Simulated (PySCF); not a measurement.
EPR calculation of NiF₂

NiF₂, multiplicity 3, computed with UKS PBE0, IGLO-III on F, def2-TZVP-core on Ni, non-relativistic, mean-field spin-orbit, GIAO (PySCF 2.14.0).

It belongs to a series of runs on one base structure; here: ligand (both): Cl to F.

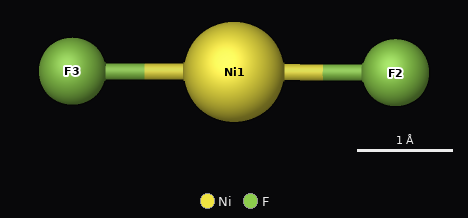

Figure 1. The structure as given in the input (ball-and-stick view, seen on its broad side; atoms are numbered from 1 in the order of the input). Sticks mark near contacts. Bond lengths as drawn: F–Ni 1.70 Å.

Input file
```
{"job": {"kind": "epr"}, "charge": 0, "multiplicity": 3}
Ni    -0.000128    -0.000076    -0.000003
F     -0.004362    -0.005420     1.702486
F      0.004490     0.005496    -1.702494
```

The first line tells a small driver script what to run in PySCF; the rest is the geometry in Å.

Machine: 1 CPU thread, shared host.

Log
```
UKS, coarse grid
  cycle   1  E = -1686.05877977  |g| = 7.30e+00
  cycle   2  E = -1630.23814934  |g| = 1.81e+01
  cycle   3  E = -1688.06311265  |g| = 1.06e+01
  cycle   4  E = -1696.26683385  |g| = 7.71e+00
  cycle   5  E = -1705.72632919  |g| = 3.17e+00
  cycle   6  E = -1706.45418904  |g| = 2.09e+00
  cycle   7  E = -1707.61516756  |g| = 6.09e-01
  cycle   8  E = -1707.66700279  |g| = 5.12e-01
  cycle   9  E = -1707.71790847  |g| = 2.95e-01
  cycle  10  E = -1707.73685149  |g| = 8.47e-02
  cycle  11  E = -1707.73932248  |g| = 1.08e-02
  cycle  12  E = -1707.73937496  |g| = 4.46e-03
  cycle  13  E = -1707.73938487  |g| = 1.51e-03
  cycle  14  E = -1707.73938482  |g| = 2.04e-04
UKS, final grid
  cycle   1  E = -1707.73950566  |g| = 4.22e-04
  cycle   2  E = -1707.73950549  |g| = 1.06e-03
  cycle   3  E = -1707.73950570  |g| = 9.60e-05
  cycle   4  E = -1707.73950570  |g| = 4.66e-05
  cycle   5  E = -1707.73950570  |g| = 1.59e-05
E = -1707.73950570 Eh   <S^2> = 2.0071 (exact 2.0000)
g shifts (ppm)      1          2          3
  rmc         -1043      -1043      -1043
  gc             16        113        113
  oz_so           0     419792     419793
  total       -1027     418862     418863
hyperfine (MHz)  atom isotope    a_iso     a_fc   dipolar eigenvalues
    0  61Ni     108.94     108.94    -86.93     43.47     43.47
    1   19F      60.64      60.64   -137.88     68.94     68.94
    2   19F      60.63      60.63   -137.87     68.94     68.94
zero-field splitting (cm-1)  D = 113.6454  E = 0.0001  (spin-spin 3.9481, spin-orbit 109.6973)
```

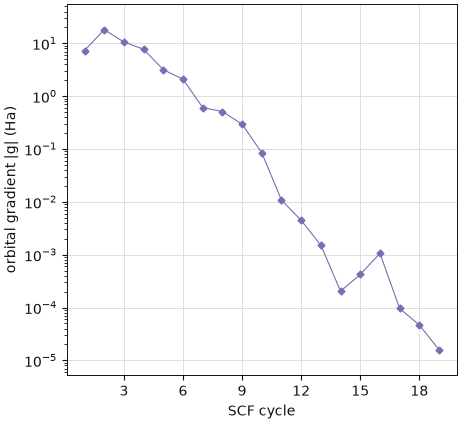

Figure 2. Convergence of the self-consistent field: orbital gradient |g| against the SCF cycle. All cycles printed in the log are drawn one after another.

Results in brief

```json
{"quantity": "outcome", "value": "converged"}
{"quantity": "total energy", "value": "−1707.739506 hartree"}
{"quantity": "⟨S²⟩", "value": "2.007"}
{"quantity": "isotropic g", "value": "2.2812"}
{"quantity": "wall time", "value": "30 s"}
{"quantity": "peak memory", "value": "0.6 GiB"}
```

Notes

DFT tends to underestimate g shifts of metal centres. The electronic state found may not be the lowest one. Checks after the run noted: orbitally degenerate or nearly so: second-order g, spin-orbit hyperfine and D do not apply.
